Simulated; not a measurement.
# Lattice dynamics of HfO2 (model cell, started as fluorite)

The cell of HfO2 (model cell, started as fluorite) is at rest. What are its phonons? After the zone centre comes a 4×4×4 q mesh on a 8×8×8 k mesh.

Main program and level: unnamed code; DFT PBE, scalar-relativistic, plane waves, PAW; PAW set soft_1.

## Step 1: Starting point

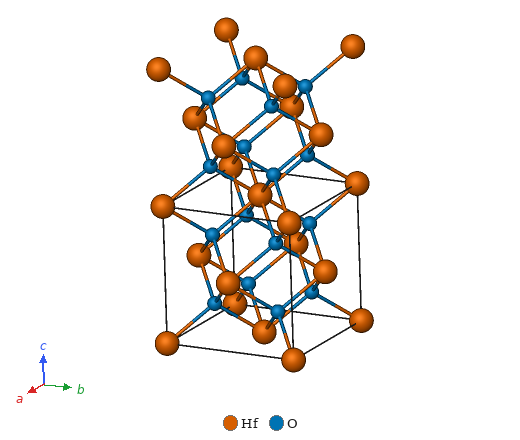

Start, viewed slightly off an axis; hafnium orange, oxygen blue. 1×1×2 cells are drawn. This picture shows the conventional cell, with its axes. Some periodic images of atoms are drawn too.

Structure file:

```cif
data_structure
_symmetry_space_group_name_H-M 'Fm-3m'
_symmetry_Int_Tables_number 225
_cell_length_a 5.0981
_cell_length_b 5.0981
_cell_length_c 5.0981
_cell_angle_alpha 90.000
_cell_angle_beta 90.000
_cell_angle_gamma 90.000
_cell_volume 132.50
loop_
_atom_site_label
_atom_site_type_symbol
_atom_site_symmetry_multiplicity
_atom_site_Wyckoff_symbol
_atom_site_fract_x
_atom_site_fract_y
_atom_site_fract_z
_atom_site_occupancy
Hf1 Hf 4 a 0.00000 0.00000 0.00000 1
O1 O 8 c 0.25000 0.75000 0.75000 1
```

## Step 2: Linear response at the zone centre

The cell comes from relaxations at this level that are not shown. The zone centre comes first: it holds the modes that light can see, as far as symmetry allows. The response to a homogeneous field gives the Born charges and the dielectric tensor.

input.yaml

```yaml
crystal:
  lattice:
    - [0.0, 2.5490453536, 2.5490453536]
    - [2.5490453536, 0.0, 2.5490453536]
    - [2.5490453536, 2.5490453536, 0.0]
  atoms:
    - { symbol: Hf, position: [0.0, 0.0, 0.0] }
    - { symbol: O, position: [0.25, 0.25, 0.25] }
    - { symbol: O, position: [0.75, 0.75, 0.75] }
kpoints:
  mp_grid: { grid: [8, 8, 8] }
hamiltonian:
  xc: pbe
  pseudopotentials: { kind: paw, paw: { folder: soft_1 } }
scf:
  occupations: { method: fixed }
output:
  eigenvalues: true
phonons:
  method: dfpt
  dielectric: true
  rigid_motions: translations
```

On the command line:

```
$ dft run input.yaml --threads 4 --pin off --max-ram 16384MiB --backend cpu --events-out ev --progress --plain --runs-dir out
```

Numbers of over 12 decimals in the logs are rounded to 6 here.

The log of the run:

```text
Engine: dft, aarch64-unknown-linux-gnu
Pseudopotentials: kind: paw
Pseudopotential: Hf, paw, valence charge 26, recommended cutoff 420 eV (normal), soft_1/Hf.paw
Pseudopotential: O, paw, valence charge 6, recommended cutoff 420 eV (normal), soft_1/O.paw
Functional definition: PBE
  parameter kappa = 0.804
  parameter beta = 0.066725
  exchange = pbe_x(kappa = kappa, mu = beta*pi^2/3)
  correlation = pbe_c(beta = beta)
Crystal: 3 atoms, lattice volume = 33.126 Å³
Basis set: ecut = 420 eV, 645 PW (Γ), exchange–correlation on 50×50×50 points (8 copies of the dense FFT grid, shifted against one another)
Bands: 23, of which v1, the nominal top of the filled ones, is band 19 counted from 1 (18 counted from 0)
Symmetry: 48 space group operations
k-points: 95 of 512 (irreducible under 4 space group operations, time reversal used)
Non-local potential: Hf, projectors of the file, l = 0: 3, l = 1: 2, l = 2: 2, l = 3: 3
Non-local potential: O, projectors of the file, l = 0: 2, l = 1: 2, l = 2: 1
PAW form: soft (Blöchl's): semilocal exchange-correlation on the pseudo side does not see the compensation charge
PAW one-centre angular grid: Hf, 590 points (default); XC on 64 Gauss nodes
PAW one-centre angular grid: O, 110 points (default); XC on 64 Gauss nodes
Initial density: superposition of atomic densities (chi_scale 0.1, normalization cell, long waves kept (reshape's long-wave potential 0.00 eV rms))
Initial wavefunctions: pseudopotential atomic-orbital guess
Functional: x = pbe(κ = 0.804, μ = 0.219515), c = pbe(β = 0.066725)
SCF iter   1: F=—  HF=-16862.742438 eV  |F-HF|=—  |Δ(HF+E_count)|=         —  Δρ=8.52e-2  dr2=1.75e0  ethr=3.10e-3  ⟨swp⟩=4.1  Hψ=7167  notcnv=0  defer=186
preconditioner: auto → none  [insulator: Δε(μ)=3.226 eV  Ē_g=19.214 eV  n_scr=14 (ndim 8)  ℏωp=38.7 eV  f_vac=0.002  ε∞_Penn≈5.1]
SCF iter   2: F=—  HF=-16862.293572 eV  |F-HF|=—  |Δ(HF+E_count)|=   4.49e-1  Δρ=3.27e-2  dr2=2.78e-1  ethr=3.10e-3  ⟨swp⟩=2.0  Hψ=5064  notcnv=0  defer=130
SCF iter   3: F=—  HF=-16862.269975 eV  |F-HF|=—  |Δ(HF+E_count)|=   2.36e-2  Δρ=2.56e-2  dr2=1.19e-1  ethr=7.31e-4  ⟨swp⟩=2.0  Hψ=3800  notcnv=0  defer=190
SCF iter   4: F=—  HF=-16862.252997 eV  |F-HF|=—  |Δ(HF+E_count)|=   1.70e-2  Δρ=5.81e-3  dr2=6.90e-3  ethr=3.13e-4  ⟨swp⟩=2.8  Hψ=4161  notcnv=0  defer=190
SCF iter   5: F=—  HF=-16862.256220 eV  |F-HF|=—  |Δ(HF+E_count)|=   3.22e-3  Δρ=2.86e-3  dr2=9.47e-4  ethr=1.81e-5  ⟨swp⟩=2.0  Hψ=4516  notcnv=0  defer=190
SCF iter   6: F=—  HF=-16862.256678 eV  |F-HF|=—  |Δ(HF+E_count)|=   4.57e-4  Δρ=3.02e-4  dr2=1.07e-5  ethr=2.49e-6  ⟨swp⟩=2.2  Hψ=3526  notcnv=0  defer=190
SCF iter   7: F=—  HF=-16862.256691 eV  |F-HF|=—  |Δ(HF+E_count)|=   1.30e-5  Δρ=2.70e-5  dr2=8.42e-8  ethr=2.82e-8  ⟨swp⟩=2.1  Hψ=3795  notcnv=0  defer=3
SCF iter   8: F=—  HF=-16862.256693 eV  |F-HF|=—  |Δ(HF+E_count)|=   2.40e-6  Δρ=2.46e-6  dr2=1.11e-9  ethr=2.22e-10  ⟨swp⟩=2.4  Hψ=4112  notcnv=0
SCF iter   9: F=-16862.256693 eV  HF=-16862.256693 eV  |F-HF|=3.64e-12  |Δ(HF+E_count)|=  2.22e-10  Δρ=2.71e-7  dr2=1.71e-11  ethr=1.00e-12  ⟨swp⟩=9.2  Hψ=15372  notcnv=0
SCF 1 converged in 9 iterations: F = -16862.256693 eV  dr2 = 1.71e-11
  greatest PAW one-centre occupation: 0.999 electrons in one spin orbital (limit 2), on the Hf atom at site 0 (counted from 0), in its partial waves of l = 3
DFPT response loops at Γ: preconditioner auto → none (the input reference at scf.mixing.eps_inf says where Resta's filter doesn't serve); β = 0.50; Broyden in place of MSR1
SCF converged after 9 iterations
Free energy (F): -16862.256693 eV
Harris-Foulkes:  -16862.256693 eV  (|F-HF|=3.64e-12)
Internal energy: -16862.256693 eV  (E = F + TS)
E sigma→0 (E₀):  -16862.256693 eV
Fermi energy:    14.511797 eV
--- Per-component energies (eV) ---
  E_band       = -6.312903
  E_kinetic    = 741.473319
  E_local      = -7023.862605  (includes V_loc(G=0)·N_el)
  E_nonlocal   = 168.646096
  E_hartree    = 3346.465137
  E_xc         = -409.483891
  E_vxc        = -437.350773  (∫ρ·V_xc dr)
  E_paw        = -8024.675730  (= ΣΔE_a)
  E_vpaw       = -148.150766  (= ΣTr[D̂ρ^β])
  E_aug_tail   = 0.001820  (compensation charges beyond the density's cutoff)
  E_ewald      = -5660.820840
  E_smearing   = -0.000000  (= −TS)
  E_closure    = 0.000000  (closes the sum)
  Σ components = -16862.256693   (vs F -16862.256693, Δ=0.00e0)
--- Band table (eV; the first three rows and the last of 95) ---
  k-point 0: bands = [... 15 lower, 9.2199, 13.9012, 13.9012, 13.9012, 18.3602, 18.3602, 20.1645, 24.7399]
  k-point 1: bands = [... 15 lower, 9.6373, 13.4415, 13.6224, 13.6224, 18.6372, 18.6372, 20.7761, 24.0668]
  k-point 2: bands = [... 15 lower, 10.6007, 12.5306, 13.1089, 13.1089, 19.0529, 19.0529, 21.4342, 23.5557]
  k-point 94: bands = [... 15 lower, 11.9564, 11.9564, 13.0966, 14.3078, 19.2658, 19.5959, 21.4549, 21.4549]
--- Phonons (Γ-DFPT): 2 representative perturbations + reference, on 95 of 512 k-points (Σ response iterations 9) ---
  k mesh reduced under 4 symmetry operations, with k and −k counted as one. Each operation leaves every solved perturbation unchanged. A smaller set is not considered because the run solves the response to a homogeneous field
  ASR residual: 1.142e-4 → 0.000e0 eV/Å²; symmetrization residual: 8.433e-7 eV/Å²
  ASR residual per site (eV/Å²): 4.88e-6 1.14e-4 1.14e-4
  Γ frequencies (cm⁻¹): 0.00 0.00 0.00 216.31 216.31 216.31 563.55 563.55 563.55
  ε∞ (high-frequency dielectric tensor):
        5.303988    -0.000000     0.000000
        0.000000     5.303988     0.000000
        0.000000     0.000000     5.303988
  ε⁰ (static dielectric tensor: ions relaxed, cell fixed):
       41.274753     0.000000    -0.000000
        0.000000    41.274753    -0.000000
       -0.000000    -0.000000    41.274753
  ε⁰ − ε∞ (ionic part):
       35.970765     0.000000    -0.000000
        0.000000    35.970765    -0.000000
       -0.000000    -0.000000    35.970765
  softest optical mode at Γ: 216.31 cm⁻¹; the repairs (sum rule, projections) moved no ω² at Γ by more than (1.44 cm⁻¹)²
  Born effective charges Z* (e; rows j = field, columns β = displacement):
    site 0:
         5.54469   -0.00000    0.00000
         0.00000    5.54469    0.00000
         0.00000   -0.00000    5.54469
    site 1:
        -2.77234    0.00000   -0.00000
         0.00000   -2.77234   -0.00000
         0.00000    0.00000   -2.77234
    site 2:
        -2.77234    0.00000   -0.00000
         0.00000   -2.77234   -0.00000
         0.00000    0.00000   -2.77234
  Z* charge neutrality: 3.839e-5 e pre-enforcement
  k-mesh period / interband length: 28.8 Å / 1.36 Å = 21.24 at k = (0.0000, 0.0000, 0.0000), direct gap 4.459 eV — 14 or more, which is no proof of convergence
  optical modes at Γ without the LO–TO term, one row a degenerate level:
      ω (cm⁻¹)  modes    IR ((D/Å)²/amu)
        216.31      3            78.4206
        563.55      3             0.0000
  optical modes at Γ + LO–TO along q̂ = [1.0000, 0.0000, 0.0000]:
      ω (cm⁻¹)  modes    IR ((D/Å)²/amu)
        216.31      2            52.2804
        563.55      3             0.0000
        603.42      1            26.1402
  optical modes at Γ + LO–TO along q̂ = [0.0000, 1.0000, 0.0000]:
      ω (cm⁻¹)  modes    IR ((D/Å)²/amu)
        216.31      2            52.2804
        563.55      3             0.0000
        603.42      1            26.1402
  optical modes at Γ + LO–TO along q̂ = [0.0000, 0.0000, 1.0000]:
      ω (cm⁻¹)  modes    IR ((D/Å)²/amu)
        216.31      2            52.2804
        563.55      3             0.0000
        603.42      1            26.1402
```

It took 13 s on 4 threads of Arm Neoverse V1, shared host; peak memory 0.59 GiB.

In the SCF lines HF is the Harris–Foulkes energy and dr2 the Hartree energy of the density residual, in eV; the loop may stop once dr2 is under the threshold and the program's other checks hold. Hψ counts applications of the Hamiltonian.

This step gave:

* gap on the k-mesh: 3.747 eV
* volume per atom: 11.04 Å³
* sum-rule residual before enforcement: 1.14e-4 eV/Å²
* miss of the charge sum rule: 3.84e-5 e
* point group: m-3m
* highest optical mode at the zone centre (no LO-TO term): 563.5 cm⁻¹
* lowest optical zone-centre mode: 216.3 cm⁻¹
* mean high-frequency dielectric constant: 5.304
* largest Born charge (third of the trace): 5.545 e
* mean static dielectric constant: 41.27
* top of the zone-centre spectrum with the field: 603.4 cm⁻¹

Without the LO-TO term. Patterns of degenerate modes are one choice out of their space. The modes at Γ (shares of kinetic energy by element, %):

```tsv
mode	frequency (cm⁻¹)	symmetry	Hf %	O %
1	0.0	acoustic	85	15
2	0.0	acoustic	85	15
3	0.0	acoustic	85	15
4	216.3	T1u	15	85
5	216.3	T1u	15	85
6	216.3	T1u	15	85
7	563.5	T2g	0	100
8	563.5	T2g	0	100
9	563.5	T2g	0	100
```

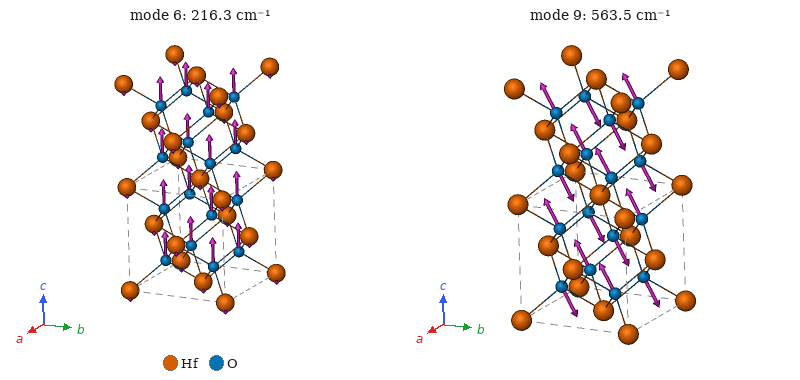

Displacement patterns of modes 6 and 9 at Γ; arrows are exaggerated. 1×1×2 conventional cells are drawn. Some periodic images of atoms are drawn too.

Optical modes at the zone centre, without and with the macroscopic field of the longitudinal modes; each column is sorted by frequency, so a row need not hold one and the same mode. Modes with and without the field, by row:

```tsv
rank among optical modes	no field (cm⁻¹)	q along (1, 0, 0) (cm⁻¹)
1	216.3	216.3
2	216.3	216.3
3	216.3	563.5
4	563.5	563.5
5	563.5	563.5
6	563.5	603.4
```

Born charge (rows field, columns displacement) (e), principal values of the symmetric part by kind of site:

```tsv
atom	atoms with these values	low	middle	high	mean
Hf1	1	5.54	5.54	5.54	5.54
O2	2	-2.77	-2.77	-2.77	-2.77
```

In full for O2:

```
-2.77  0.00  0.00
 0.00 -2.77  0.00
 0.00  0.00 -2.77
```

High-frequency dielectric tensor:

```
5.30 0.00 0.00
0.00 5.30 0.00
0.00 0.00 5.30
```

Static dielectric tensor (ions relaxed, fixed cell):

```
41.27  0.00  0.00
 0.00 41.27  0.00
 0.00  0.00 41.27
```

Transverse modes. Lines of the infrared spectrum (strongest = 100):

```tsv
position (cm⁻¹)	label	relative intensity
216	T1u	100
564	T2g	0.0
```

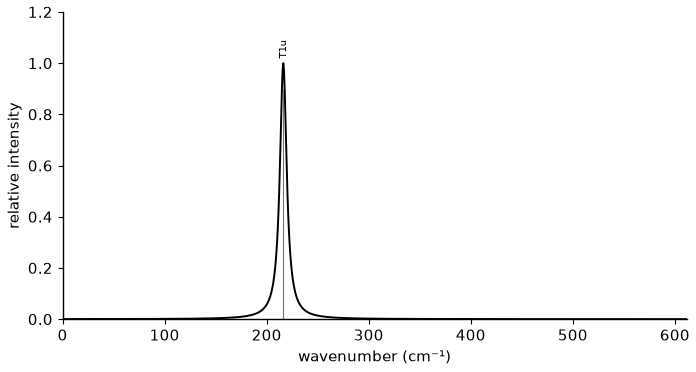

The infrared spectrum, broadened with Lorentzians of width 8 cm⁻¹; bars mark the lines.

Before it was imposed, the acoustic sum rule was missed by 1.1e-4 eV/Å² and the charge sum rule by 3.8e-5 e. Small misses are needed for a sound result but don't prove that mesh and cutoff are converged. The lowest optical mode is real, 216 cm⁻¹.

(Continued in part 2 of 2.)

[Logs are printed without paths, hosts, clocks, repeated set-up lines and the standing remarks that a program may print on its own settings, such as how far it seeks lower states.]

[Hosts, paths, dates, database ids (printed as entryN), source tags and the programs' standing remarks are cut or masked in the printed files.]
